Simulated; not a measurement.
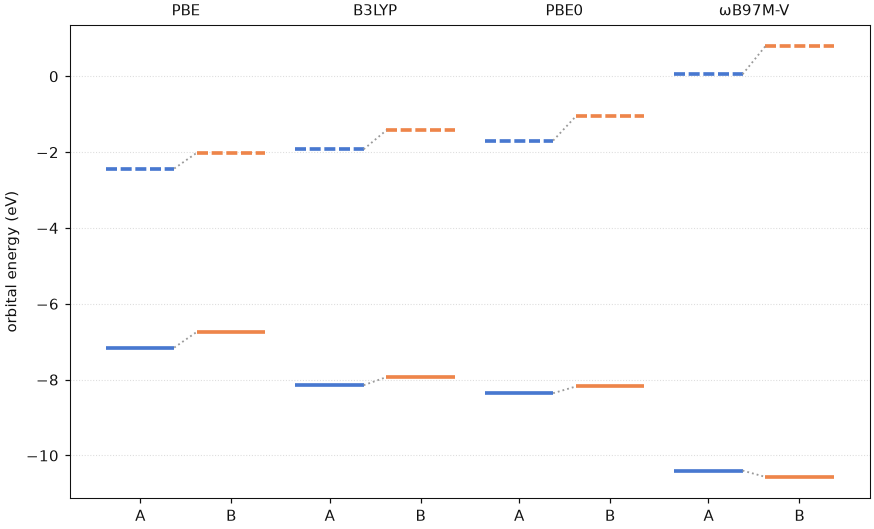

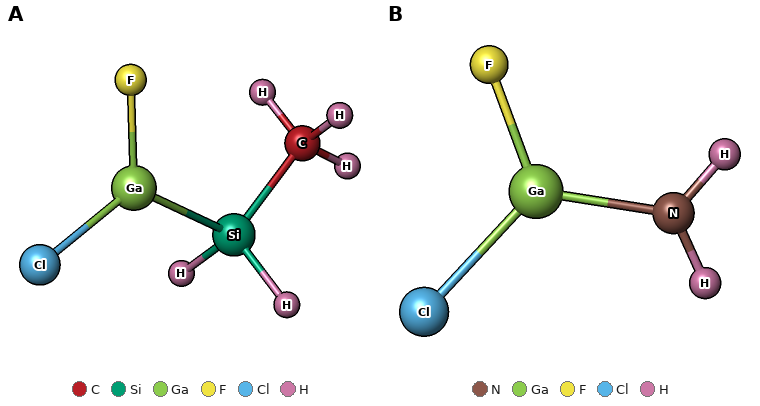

One change: A, CH₅ClFGaSi (SMILES C[SiH2][Ga]([F])[Cl]), becomes B, GaNH₂ClF (SMILES [NH2][Ga]([F])[Cl]). CH₅Si (bound through Si) on Ga is replaced by NH₂. HOMO (solid) and LUMO (dashed) computed in def2-TZVPP at PBE0-D4/def2-TZVP geometries, both minima by their frequencies, gas phase. Empty levels above zero depend strongly on the basis.

Question: What does the change do to HOMO and LUMO?

Answer: PBE: the HOMO rises by 0.42 eV, the LUMO rises by 0.42 eV, and the separation goes from 4.72 to 4.72 eV. B3LYP: the HOMO rises by 0.21 eV, the LUMO rises by 0.50 eV, and the separation goes from 6.22 to 6.51 eV. PBE0: the HOMO rises by 0.18 eV, the LUMO rises by 0.64 eV, and the separation goes from 6.66 to 7.13 eV. ωB97M-V: the HOMO falls by 0.17 eV, the LUMO rises by 0.74 eV, and the separation goes from 10.45 to 11.36 eV.

Question: Do the functionals agree on the effect?

Answer: Not on every direction; the HOMO shift lies between −0.17 and 0.42 eV and the LUMO shift between 0.42 and 0.74 eV, while the separations themselves differ by up to 6.6 eV between functionals.

Caveats: one conformer of each flexible molecule.
